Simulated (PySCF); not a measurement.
C4H6FGaO2 (SMILES FCC1=CC=[O+][GaH2-][O]1)

```yaml
atoms:
  - { symbol: F, position_ang: [2.9885, 0.1901, 0.1342] }
  - { symbol: C, position_ang: [2.0166, -0.6925, 0.5062] }
  - { symbol: C, position_ang: [0.6244, -0.2127, 0.1527] }
  - { symbol: C, position_ang: [0.4502, 1.0157, -0.4750] }
  - { symbol: C, position_ang: [-0.8126, 1.4847, -0.8071] }
  - { symbol: O, position_ang: [-1.9131, 0.8980, -0.5922] }
  - { symbol: Ga, position_ang: [-2.2267, -0.8274, 0.2356] }
  - { symbol: O, position_ang: [-0.3136, -1.0122, 0.4752] }
  - { symbol: H, position_ang: [2.0948, -0.8362, 1.5907] }
  - { symbol: H, position_ang: [2.2218, -1.6440, 0.0013] }
  - { symbol: H, position_ang: [1.3151, 1.6125, -0.7095] }
  - { symbol: H, position_ang: [-0.8778, 2.4616, -1.3051] }
  - { symbol: H, position_ang: [-2.6905, -1.8211, -0.8386] }
  - { symbol: H, position_ang: [-2.8778, -0.6172, 1.6094] }
```

Geometry: GFN2-xTB.

Method: B3LYP/def2-SVPD, SCF density, gas phase in PySCF.

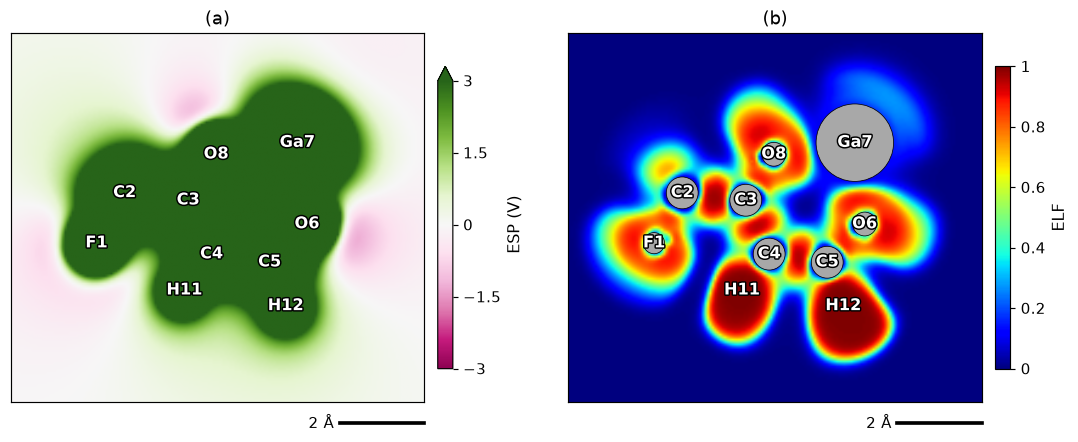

Figure 1. (a) electrostatic potential; (b) electron localisation function on the plane of atoms C3, O8 and Ga7. Grey discs cover the atomic cores in the ELF map.

Read the bonding off the picture.

The plane passes through F, C, O, Ga and H nuclei. C–O (1.27 Å): the ELF peaks at about 0.90 between the atoms: a polar covalent bond. C–F (1.36 Å): the ELF peaks at about 0.85 between the atoms: a polar covalent bond. C–C (1.39 Å): the ELF peaks at about 0.95 between the atoms (localised, covalent bonding). Ga–O (1.94 Å): the ELF peaks at about 0.90 in the valence shell of O, 0.5 Å from its nucleus, and is about 0.20 at the midpoint. C–H (1.08 Å): the ELF climbs to about 1 towards the hydrogen, as it does in any bond to H: a covalent bond by its length. The ELF also peaks beside F1, O6 and O8, away from the bonds: lone-pair regions. In this plane, outside the dense part of the molecule, the potential is most negative (−1.3 V) near O6.

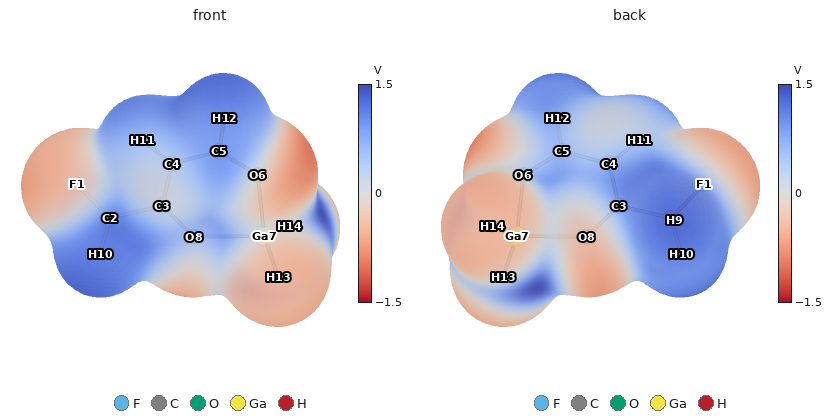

Figure 2. The molecular electrostatic potential painted on the density surface at 0.002 e/bohr³, seen from the front and from behind; the colour scale runs from red (negative) to blue (positive).

Which sites attract a positive test charge, and which a negative one?

A positive charge is drawn to the negative regions and a negative charge to the positive ones. The most negative region (about −0.9 V) lies over O6, the most positive (about +1.4 V) over Ga7.

What dipole moment does the calculation give?

Its dipole moment is 1.77 D.

Timing: the TDDFT B3LYP/def2-SVPD run behind this (14 atoms in its input) took 1.7 min on one thread of Arm Neoverse N1, with a peak memory of 0.94 GiB. The host was shared, so the time is rough.
